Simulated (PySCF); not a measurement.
## Run report: Sn²⁹⁺, atomic calculation

Sn²⁹⁺, configuration 1s2 2s2 2p6 3s2 3p6 3d3, multiplicity 4. Computed at this level: unrestricted HF, even-tempered 17s11p8d4f3g, non-relativistic, point nucleus (PySCF).

### The input
```python
from pyscf import gto, scf, dft, mp, cc
mol = gto.M(atom="Sn 0 0 0", charge=29, spin=3, symmetry="D2h",
            basis=gto.etbs([(0, 17, 3.9, 2.5), (1, 11, 5, 2.5), (2, 8, 5, 2.5), (3, 4, 19, 2.7), (4, 3, 29, 2.7)]))
mf = scf.UHF(mol)
mf.irrep_nelec = {'Ag': (3, 3), 'B1g': (1, 0), 'B2g': (1, 0), 'B3g': (1, 0), 'B1u': (2, 2), 'B2u': (2, 2), 'B3u': (2, 2)}
mf.kernel()
```

The script is an equivalent of what the driver set up; the driver started from orbitals of its own, so the log can be shorter than this script's would be, and it computed the properties (radii, ⟨L²⟩, response) afterwards. It held the occupations shell by shell, which the script's counts by irreducible representation don't always enforce.

Hardware: 1 CPU thread, shared host.

### Output (extracts)
```
damping factor = 0
level_shift factor = 0
DIIS = <class 'pyscf.scf.diis.CDIIS'>
diis_start_cycle = 1
diis_space = 10
diis_damp = 0
SCF conv_tol = 1e-09
SCF conv_tol_grad = None
number electrons alpha = 12  beta = 9
cycle= 1 E= -5462.15879935366  delta_E= -0.0107  |g|= 0.0466  |ddm|= 0.0138
cycle= 2 E= -5462.15883224746  delta_E= -3.29e-05  |g|= 0.00273  |ddm|= 0.00089
cycle= 3 E= -5462.15883237041  delta_E= -1.23e-07  |g|= 2.58e-05  |ddm|= 6.01e-05
cycle= 4 E= -5462.15883237042  delta_E= -1.18e-11  |g|= 3.65e-07  |ddm|= 6.39e-07
converged SCF energy = -5462.15883237042  <S^2> = 3.7504172  2S+1 = 4.0002086
```

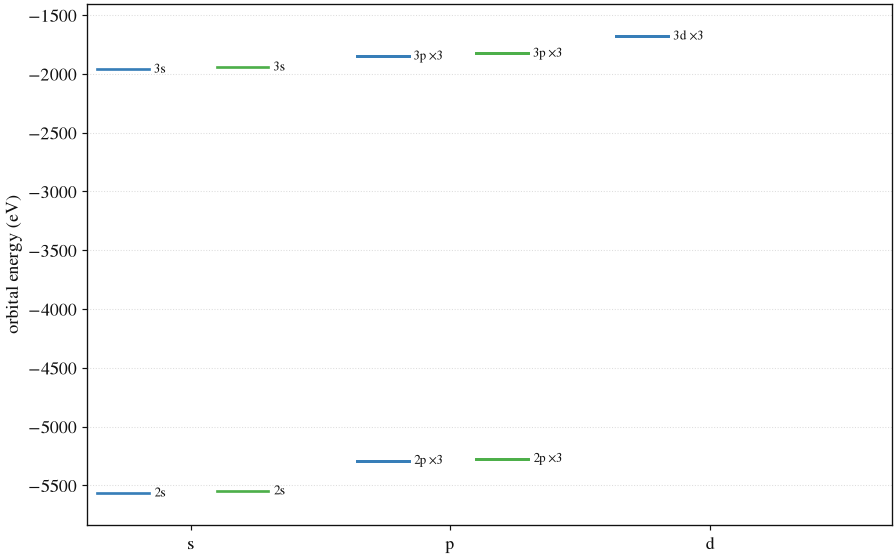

*Orbital energies of the mean field, from the top down to −5568 eV, by angular momentum, α spin at the left of each column and β at the right; ×n counts the orbitals under one label.*

The highest filled orbital is 3d α at −1682 eV, the lowest empty one d α at −1594 eV.

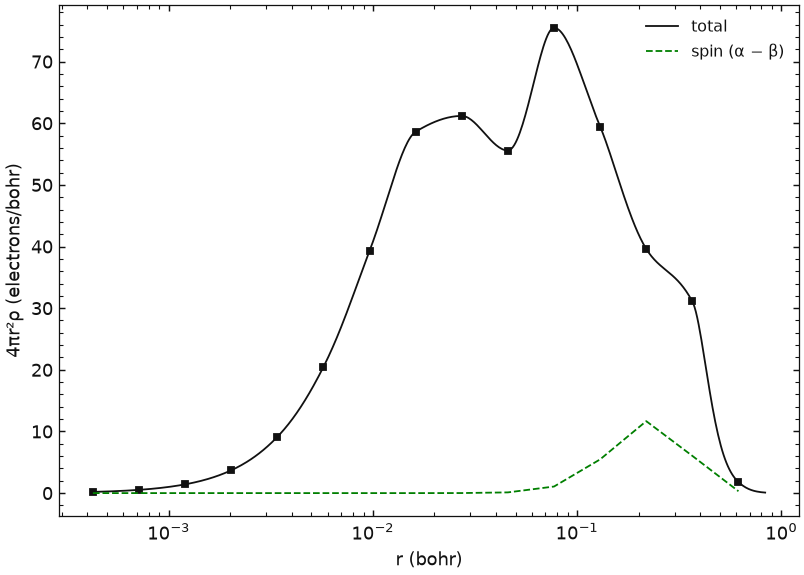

*Spherically averaged radial density 4πr²ρ of the mean field and its spin part; markers are the stored points, which are sparse, and the line is a monotone interpolation between them.*

The largest stored value is 75.5 electrons/bohr at r = 0.077 bohr. Root-mean-square radii of the shells: 1s 0.0352, 2p 0.122, 2s 0.141, 3d 0.299, 3p 0.338, 3s 0.349 bohr.

### Results in brief

```tsv
quantity	value
outcome	converged
total energy	−5462.1588 hartree
kinetic energy	5462.3641 hartree
−E/T (1 by the virial theorem at the basis-set limit)	1.0000
⟨S²⟩	3.750
⟨L²⟩	12.00
static polarisability	0.0210 bohr³
C₆ of the like pair	0.00395 hartree bohr⁶
SCF iterations	4
CPU time	65 s (integrals apart)
```

### Notes

Relativity is left out, which matters for an atom this heavy.
